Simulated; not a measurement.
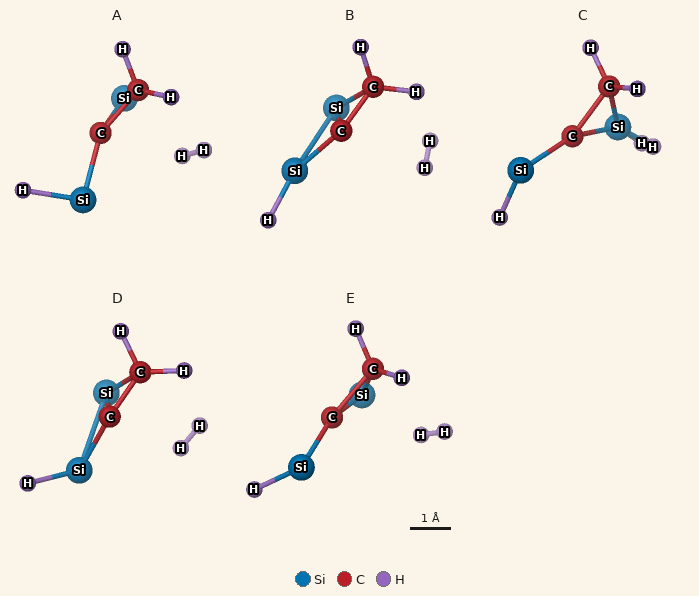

5 geometries from one relaxation of C2H5Si2 (charge +1), in shuffled order. A ball-and-stick model, seen from a free direction.



All numbers below come from RKS PBE-D4/def2-SVP. Settings: force threshold 0.03 eV/Å; at most 250 steps.

Order the frames from highest to lowest energy.

C, E, A, D, B. They are steps 0, 5, 10, 16, 31, at +261.9 kcal/mol, +44.1 kcal/mol, +24.5 kcal/mol, +4.73 kcal/mol relative to the last. A Si atom moves most after the best rigid fit: 1.34 Å. Largest moves by element: Si 1.34 Å, H 0.94 Å, C 0.57 Å. Near-neighbour distances that change, for instance: H–Si 1.475 → 2.732 Å, H–Si 1.420 → 2.632 Å, Si–Si 3.330 → 2.312 Å, C–Si 1.710 → 2.134 Å. Bonds break: H–Si (1.42 → 2.63 Å), H–Si (1.47 → 2.73 Å). Bond angles that change, for instance: Si–C–Si 151.9° → 72.9°, C–Si–C 53.2° → 37.7°, Si–C–H 120.2° → 106.6°. Over 30 accepted moves (31 points after the start) the energy falls by 261.9 kcal/mol. Largest force component: 39 eV/Å at the start, 0.028 eV/Å at the end. The line search rejected the trial step at point 23 of the run, counted from 0. The forces were under the threshold at step 28 (counted from 0), but the run went on from there.

Time and hardware: the run behind this (9 atoms in its input) took 51 s (wall time) on 2 threads of Arm Neoverse V1. Launch command: `dft run in.yaml --threads 2 --pin off --events-out ev --progress --plain --max-ram 4352MiB`. The host was shared with other jobs. The program was a development build.
